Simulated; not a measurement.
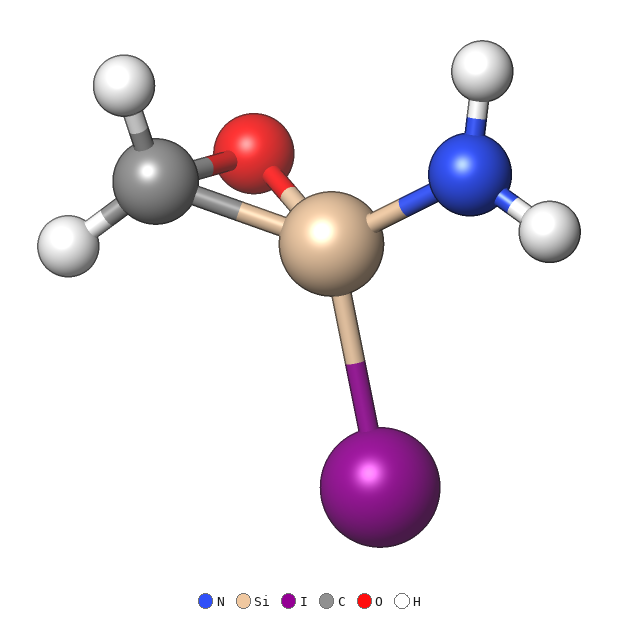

The picture shows the input geometry.

Input file:

```yaml
crystal:
  periodic: [false, false, false]
  atoms:
    - {symbol: N, position_ang: [0.536097, 0.827564, -1.348184]}
    - {symbol: Si, position_ang: [0.093266, -0.343603, -0.226429]}
    - {symbol: I, position_ang: [1.122679, -2.428030, -0.896127]}
    - {symbol: C, position_ang: [-0.466751, -0.110227, 1.463236]}
    - {symbol: O, position_ang: [-1.443754, -0.350670, 0.335869]}
    - {symbol: H, position_ang: [0.109118, 1.737783, -1.381867]}
    - {symbol: H, position_ang: [1.217179, 0.663227, -2.067554]}
    - {symbol: H, position_ang: [-0.602692, 0.873101, 1.909469]}
    - {symbol: H, position_ang: [-0.476642, -0.915444, 2.194488]}
basis:
  gaussian: {orbitals: def2-SVP}
hamiltonian: {xc: {name: revPBE}, dispersion: d4}
md: {timestep: 0.5 fs, n_steps: 20, ensemble: nve, temperature: 1500, initial_velocities: maxwell_boltzmann, seed: 372}
```

It was started with:

```sh
dft run in.yaml --threads 4 --pin off --events-out ev --progress --plain --max-ram 10444MiB
```

What the program printed (its end):

```
mean field -20610.19815675 eV, -757.4108121664 hartree, gradient 2.1e-5 eV, S^2 0.000000; 1 other end points of the search recorded, 0 dependent functions left out
the calculation of the forces begins
reference -20610.19819793 eV, -757.4108136799 hartree; 32, 32 occupied and 74, 74 virtual orbitals, 1217 factors
md step    20: t =    10.00 fs  T =   811.6 K  F+E_penalty+E_count = -20610.87708116 eV  E_kin = 0.734372 eV  conserved = -20610.14270966 eV  (30 SCF iters, 3 dispersion substeps)
Total energy: -20610.87712235 eV, -757.4357636920 hartree
Atom 0 at     0.417848     0.922381    -1.301535 Å, force     0.264120     1.175475    -0.314583 eV/Å
Atom 1 at     0.223052    -0.339472    -0.240514 Å, force    -3.398752     0.396022     1.707050 eV/Å
Atom 2 at     1.107985    -2.432531    -0.885593 Å, force     0.667752    -0.750250    -0.395318 eV/Å
Atom 3 at    -0.416870    -0.090406     1.443228 Å, force    -1.361438    -0.040290    -1.101781 eV/Å
Atom 4 at    -1.460774    -0.423146     0.249823 Å, force     2.098726     0.434474     0.435982 eV/Å
Atom 5 at     0.082388     1.886141    -1.368057 Å, force    -0.179739    -0.315730     0.448881 eV/Å
Atom 6 at     0.983693     0.683429    -2.065525 Å, force     1.286365    -0.123214    -1.849566 eV/Å
Atom 7 at    -0.721449     0.770707     2.045518 Å, force     0.167895     0.869395    -0.255509 eV/Å
Atom 8 at    -0.544949    -0.933399     2.064716 Å, force     0.455072    -1.645882     1.324843 eV/Å
Dipole moment:     0.484780     0.333959    -0.195910 e Å
```

The calculation finished and met its thresholds.

Cost: the calculation behind this (9 atoms in its input) needed 26 s (wall time) on 4 threads of Intel Xeon Platinum 8488C. The host was shared with other jobs. The program was a development build.
